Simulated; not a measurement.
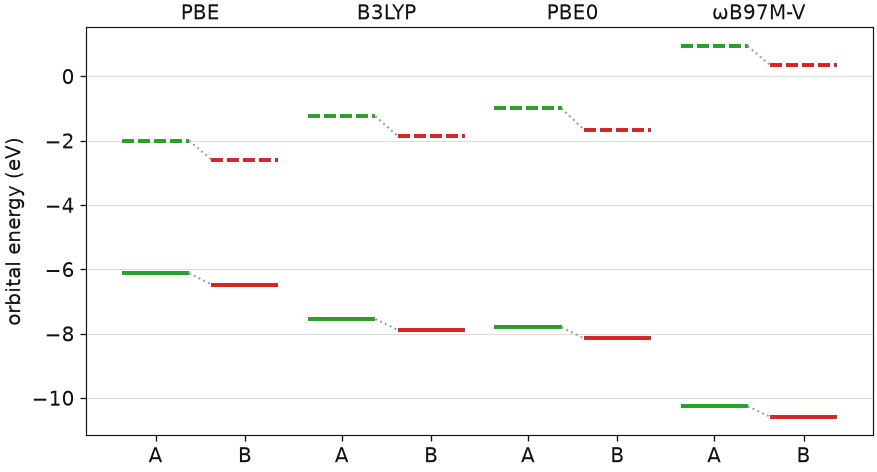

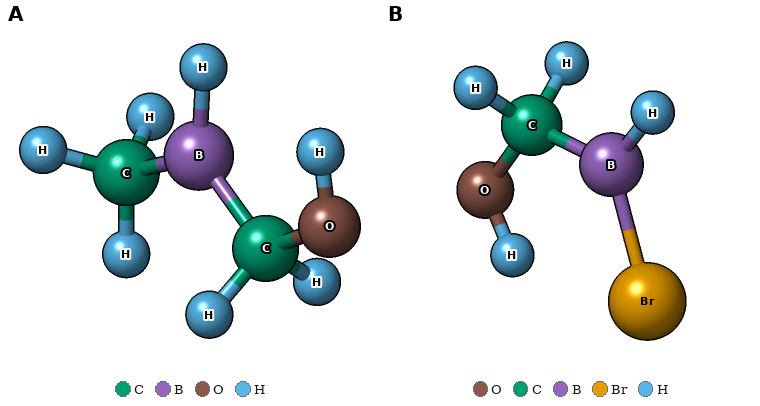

One change: A, C₂H₇BO (SMILES CBCO), becomes B, CH₄BBrO (SMILES OCBBr). CH₃ on B is replaced by Br. HOMO (solid) and LUMO (dashed) computed in def2-TZVPP at PBE0-D4/def2-TZVP geometries, both minima by their frequencies, gas phase. Empty levels above zero depend strongly on the basis.

> What does the change do to HOMO and LUMO?

PBE: the HOMO falls by 0.35 eV, the LUMO falls by 0.59 eV, and the separation goes from 4.12 to 3.88 eV. B3LYP: the HOMO falls by 0.33 eV, the LUMO falls by 0.61 eV, and the separation goes from 6.31 to 6.03 eV. PBE0: the HOMO falls by 0.35 eV, the LUMO falls by 0.66 eV, and the separation goes from 6.81 to 6.49 eV. ωB97M-V: the HOMO falls by 0.33 eV, the LUMO falls by 0.59 eV, and the separation goes from 11.20 to 10.93 eV.

> Do the functionals agree on the effect?

They agree on the direction for both levels; the HOMO shift lies between −0.35 and −0.33 eV and the LUMO shift between −0.66 and −0.59 eV, while the separations themselves differ by up to 7.1 eV between functionals.

Caveats: one conformer of each flexible molecule.
